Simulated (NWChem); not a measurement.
# CHF3O (SMILES OC(F)(F)F): levels of theory compared

Aim: a comparison of 5 runs (HF/STO-3G, HF/3-21G, B3LYP/6-31G*, BLYP/def2-SVP) of CHF3O. 

The results are computed with NWChem 7.3.0.

**1. The molecule**

The species is CHF3O (6 atoms), meant as a singlet with charge 0. As SMILES, `OC(F)(F)F`. Geometry: relaxed at PBE0-D4/def2-TZVP.

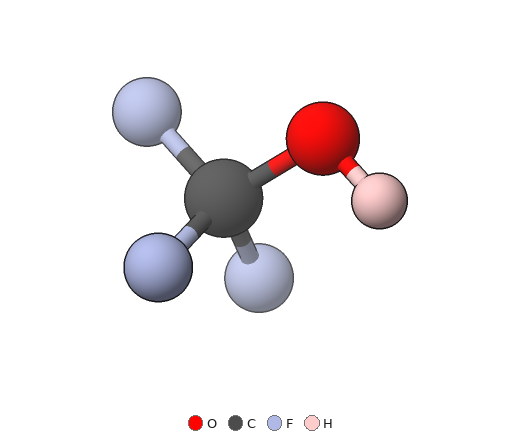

Viewed from a chosen angle; oxygen red, carbon dark grey, fluorine light blue, hydrogen pink.

**2. Energy and gradient at HF/STO-3G (run 1)**

job.nw reads:

```
START job
TITLE "CHF3O"
memory total 2200 mb
GEOMETRY units au noautosym nocenter noautoz
   O     -0.51513934     0.43029064     1.94906352
   C      0.23659371    -0.40307858    -0.32238728
   F     -1.67902166    -0.55236695    -1.97155127
   F      1.22567636    -2.67509630    -0.04497548
   F      1.97344099     1.11059204    -1.37307500
   H     -1.24155006     2.08984812     1.76311447
END
BASIS spherical bse
   O library STO-3G
   C library STO-3G
   F library STO-3G
   H library STO-3G
END
SCF
   thresh 1e-08
   maxiter 80
END
TASK scf gradient
```

On the command line:

```bash
$ nwchem job.nw > job.out
```

Standard output:

```text
[...]
  functions       =    26
[...]
  wavefunction    = RHF
[...]
         Total SCF energy =   -405.946059818555
      One-electron energy =   -979.527538387009
      Two-electron energy =    367.209459292908
 Nuclear repulsion energy =    206.372019275545
        Time for solution =      0.7s
[...]
                         RHF ENERGY GRADIENTS
    atom               coordinates                        gradient
                 x          y          z           x          y          z
   1 O      -0.515139   0.430291   1.949064    0.013266   0.000818  -0.083372
   2 C       0.236594  -0.403079  -0.322387   -0.003889  -0.006264   0.041046
   3 F      -1.679022  -0.552367  -1.971551    0.038904   0.002555   0.029145
   4 F       1.225676  -2.675096  -0.044975   -0.024538   0.057869  -0.011041
   5 F       1.973441   1.110592  -1.373075   -0.033748  -0.030525   0.017222
   6 H      -1.241550   2.089848   1.763114    0.010004  -0.024454   0.007000
[...]
```

Wall time 1.7 s (1 thread of AMD EPYC 9R14 (Zen 4), shared host); peak memory 0.097 GiB.

**3. Energy and gradient at HF/3-21G (run 2)**

run.py reads:

```python
from ase import Atoms
from ase.calculators.nwchem import NWChem

mol = Atoms(['O', 'C', 'F', 'F', 'F', 'H'], positions=[
    [-0.272600, 0.227700, 1.031400],
    [0.125200, -0.213300, -0.170600],
    [-0.888500, -0.292300, -1.043300],
    [0.648600, -1.415600, -0.023800],
    [1.044300, 0.587700, -0.726600],
    [-0.657000, 1.105900, 0.933000],
])

calc = NWChem(
    label='chf3o',
    theory='scf',
    memory='2200 mb',
    basis='3-21G',
    basispar='spherical bse',
    scf={'nopen': '0', 'rhf': None, 'thresh': '1e-08', 'maxiter': '80', 'print': 'low'},
)
mol.calc = calc

forces = mol.get_forces()
e = mol.get_potential_energy()
print(f"E = {e:.6f} eV")
print("forces (eV/A):")
for s, f in zip(mol.symbols, forces):
    print(f"{s:2s} {f[0]:10.5f} {f[1]:10.5f} {f[2]:10.5f}")
```

On the command line:

```bash
$ export ASE_NWCHEM_COMMAND="nwchem PREFIX.nwi > PREFIX.nwo"
$ python run.py
```

Standard output:

```text
E = -11140.795751 eV
forces (eV/A):
O    -0.13560    0.41410   -0.32432
C     0.24127   -0.52080   -0.01682
F    -0.25608    0.05667   -0.13483
F     0.23412   -0.50661   -0.02196
F     0.15195    0.24251   -0.06726
H    -0.23562    0.31414    0.56518
```

The calculator wrote chf3o.nwi:

```
title "chf3o"

permanent_dir chf3o

scratch_dir chf3o

start chf3o

geometry units angstrom nocenter noautosym noautoz
  O  -2.7260000000000001e-01 2.2770000000000001e-01 1.0314000000000001e+00
  C  1.2520000000000001e-01 -2.1329999999999999e-01 -1.7060000000000000e-01
  F  -8.8849999999999996e-01 -2.9230000000000000e-01 -1.0432999999999999e+00
  F  6.4859999999999995e-01 -1.4156000000000000e+00 -2.3800000000000002e-02
  F  1.0443000000000000e+00 5.8770000000000000e-01 -7.2660000000000002e-01
  H  -6.5700000000000003e-01 1.1059000000000001e+00 9.3300000000000005e-01
end

memory 2200 mb

basis spherical bse noprint
   * library 3-21G
end

scf
  nopen 0
  rhf
  thresh 1e-08
  maxiter 80
  print low
end

task scf gradient
```

chf3o.nwo:

```text
Northwest Computational Chemistry Package (NWChem) 7.3.0
             --------------------------------------------------------

           Job information
           ---------------

    nwchem branch   = 7.3.0
    use scalapack   = T
    input           = chf3o.nwi
    prefix          = chf3o.
    data base       = chf3o/chf3o.db
    status          = startup
    nproc           =        1

           Memory information
           ------------------

    heap     =     72089594 doubles =      550.0 Mbytes
    stack    =     72089599 doubles =      550.0 Mbytes
    global   =    144179200 doubles =     1100.0 Mbytes (distinct from heap & stack)
    total    =    288358393 doubles =     2200.0 Mbytes
    verify   = yes
    hardfail = no

[... 39 lines left out ...]
            Nuclear Dipole moment (a.u.)
[... 67 lines left out ...]
       Final RHF  results
[... 2 lines left out ...]
         Total SCF energy =   -409.416695691566
      One-electron energy =   -979.523656789968
      Two-electron energy =    363.734927183937
 Nuclear repulsion energy =    206.372033914465
[... 1 line left out ...]
        Time for solution =      0.8s

                              NWChem Gradients Module
                              -----------------------

                         RHF ENERGY GRADIENTS

    atom               coordinates                        gradient
                 x          y          z           x          y          z
   1 O      -0.515139   0.430291   1.949063    0.002637  -0.008053   0.006307
   2 C       0.236594  -0.403079  -0.322387   -0.004692   0.010128   0.000327
   3 F      -1.679022  -0.552367  -1.971551    0.004980  -0.001102   0.002622
   4 F       1.225676  -2.675096  -0.044975   -0.004553   0.009852   0.000427
   5 F       1.973441   1.110592  -1.373075   -0.002955  -0.004716   0.001308
   6 H      -1.241550   2.089848   1.763114    0.004582  -0.006109  -0.010991

 Task  times  cpu:        1.1s     wall:        1.1s
 Total times  cpu:        1.1s     wall:        1.1s
```

It took 2.6 s on 1 thread of AMD EPYC 9R14 (Zen 4), shared host; peak memory 0.097 GiB.

Runs 3 to 4 aren't shown in full; the table further down has their settings and results.

**4. Energy and forces at B3LYP/6-31G(d) (Cartesian functions) (run 5)**

mol.nw reads:

```
start mol
title "CHF3O"
memory total 2200 mb

geometry units bohr noautosym nocenter noautoz
  O   -0.51513934   0.43029064   1.94906352
  C    0.23659371  -0.40307858  -0.32238728
  F   -1.67902166  -0.55236695  -1.97155127
  F    1.22567636  -2.67509630  -0.04497548
  F    1.97344099   1.11059204  -1.37307500
  H   -1.24155006   2.08984812   1.76311447
end

basis
  O library 6-31G*
  C library 6-31G*
  F library 6-31G*
  H library 6-31G*
end

dft
  xc b3lyp
  grid xfine
  convergence energy 1e-08
  iterations 100
  mulliken
end

task dft gradient
```

On the command line:

```bash
$ nwchem mol.nw > mol.out
```

Standard output:

```text
[...]
          Wavefunction type:  closed shell.
          No. of atoms     :     6
          No. of electrons :    42
[...]
          Charge           :     0
          Spin multiplicity:     1
[...]
          AO basis - number of functions:    77
[...]
              XC Information
              --------------
                         B3LYP Method XC Potential
                     Hartree-Fock (Exact) Exchange  0.200
                        Slater Exchange Functional  0.800 local
                    Becke 1988 Exchange Functional  0.720 non-local
              Lee-Yang-Parr Correlation Functional  0.810
                  VWN I RPA Correlation Functional  0.190 local
[...]
 d= 0,ls=0.0,diis     1   -413.2600408798 -6.20D+02  2.17D-02  1.97D+00     1.7
[...]
 d= 0,ls=0.0,diis     8   -413.4567148320  5.01D-09  3.78D-06  2.98D-07    12.0
         Total DFT energy =     -413.456714831969
      One electron energy =     -983.523855499962
           Coulomb energy =      409.551024241946
    Exchange-Corr. energy =      -45.855902849498
 Nuclear repulsion energy =      206.372019275545
[...]
      Total Density - Mulliken Population Analysis
     ---------------------------------------------
    Atom       Charge   Shell Charges
 -----------   ------   -------------------------------------------------------
    1 O    8     8.57   1.99  0.90  2.96  0.95  1.74  0.03
    2 C    6     5.09   1.99  0.72  1.81 -0.00  0.42  0.15
    3 F    9     9.26   1.99  0.95  3.32  0.97  1.98  0.05
    4 F    9     9.24   1.99  0.95  3.32  0.95  1.96  0.06
    5 F    9     9.26   1.99  0.95  3.32  0.97  1.98  0.05
    6 H    1     0.57   0.47  0.10
[...]
  wavefunction    = closed shell
                         DFT ENERGY GRADIENTS
    atom               coordinates                        gradient
                 x          y          z           x          y          z
   1 O      -0.515139   0.430291   1.949064    0.000596   0.002666  -0.011080
   2 C       0.236594  -0.403079  -0.322387   -0.000180  -0.000065   0.001212
   3 F      -1.679022  -0.552367  -1.971551    0.009310   0.000182   0.007121
   4 F       1.225676  -2.675096  -0.044975   -0.004815   0.011396  -0.002279
   5 F       1.973441   1.110592  -1.373075   -0.007789  -0.007604   0.004306
   6 H      -1.241550   2.089848   1.763114    0.002878  -0.006575   0.000721
[...]
```

It took 17 s on 1 thread of AMD EPYC 9R14 (Zen 4), shared host; peak memory 0.13 GiB.

**5. All runs side by side**

| run | level | iteration cap | module | energy (Eh) | dipole moment (D) | HOMO energy (eV) | LUMO energy (eV) | wall time |
| --- | --- | --- | --- | --- | --- | --- | --- | --- |
| 1 | HF/STO-3G | 80 | scf | -405.946060 | 1.55 | -11.77 | 14.86 | 1.7 s |
| 2 | HF/3-21G | 80 | scf | -409.416696 | – | – | – | 2.6 s |
| 3 | B3LYP/6-31G* (spherical functions) | 100 | dft | -413.452364 | – | – | – | 15 s |
| 4 | BLYP/def2-SVP | 100 | dft | -413.108532 | 1.95 | -8.08 | 0.33 | 15 s |
| 5 | B3LYP/6-31G* (Cartesian functions) | 100 | dft | -413.456715 | 1.96 | -9.72 | 1.48 | 17 s |

**6. What came out**

| quantity | value |
| --- | --- |
| run 5: total energy | -413.45671 Eh |
| run 5: dipole moment | 1.96 D |
| run 5: HOMO energy | -9.72 eV |
| run 5: LUMO energy | 1.48 eV |
| run 5: HOMO–LUMO gap | 11.20 eV |
| run 5: largest force on an atom | 0.647 eV/Å |

**Reading.** Over runs 1, 4, 5 the dipole moment (its size) runs from 1.55 D (HF/STO-3G) to 1.96 D (B3LYP/6-31G*). The two ends differ in method and basis. Over runs 1, 4, 5 the HOMO–LUMO gap runs from 8.40 eV (BLYP/def2-SVP) to 26.63 eV (HF/STO-3G). Totals of different functionals can't be ranked against each other. In run 1 the basis is minimal, so the values are rough. All runs together took 51 s, the longest 17 s.
